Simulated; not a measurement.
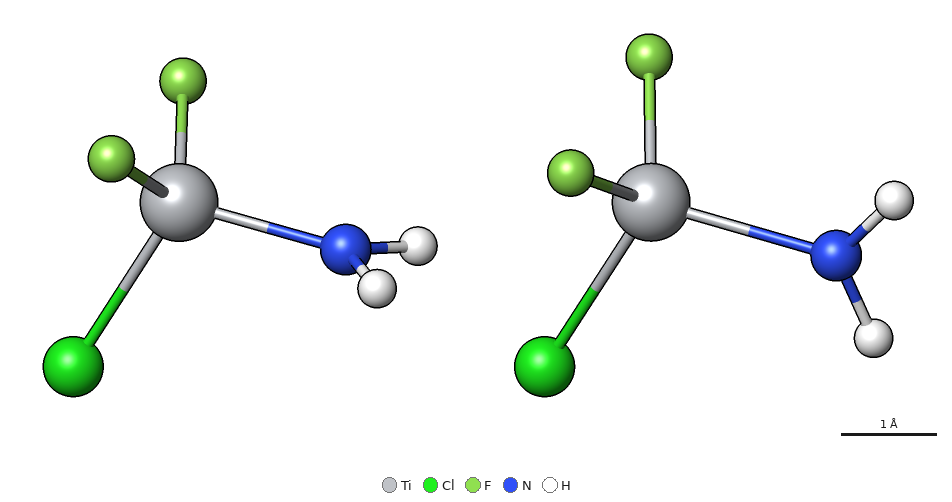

Two geometries of TiNH2ClF2, drawn at one scale. One is the start of a relaxation, the other its converged end. Style: ball-and-stick. Shown at a tilt.

Level of theory: RKS PBE-D4/def2-SVP. Set-up: no spin polarisation; force threshold 0.02 eV/Å; at most 40 steps.

Which of the two is the end point?

Answer. The left one is the relaxed one. The run prepares the start of a later molecular dynamics calculation, from a guessed geometry. Over 12 accepted moves (13 points after the start) the energy falls by 88.1 kJ/mol. The largest force component goes from 2.1 to 0.012 eV/Å. The line search rejected the trial step at point 5 of the run, counted from 0. The atom that moves furthest after the best rigid fit is an H atom (1.05 Å). Largest moves by element: H 1.05 Å, F 0.34 Å, Cl 0.33 Å, N 0.17 Å, Ti 0.04 Å. Near-neighbour distances that change, for instance: N–Ti 2.059 → 1.854 Å, Cl–Ti 2.370 → 2.218 Å, F–Ti 1.830 → 1.749 Å, H–N 1.060 → 1.027 Å. Bond angles that change, for instance: H–N–H 120.0° → 110.7°, F–Ti–F 109.5° → 114.5°, Ti–N–H 120.0° → 124.6°. Among other motions, groups turn about N–Ti by about 80°. Cost: 38 s on 2 threads of Arm Neoverse V1, on a shared host, peak memory 0.15 GiB.
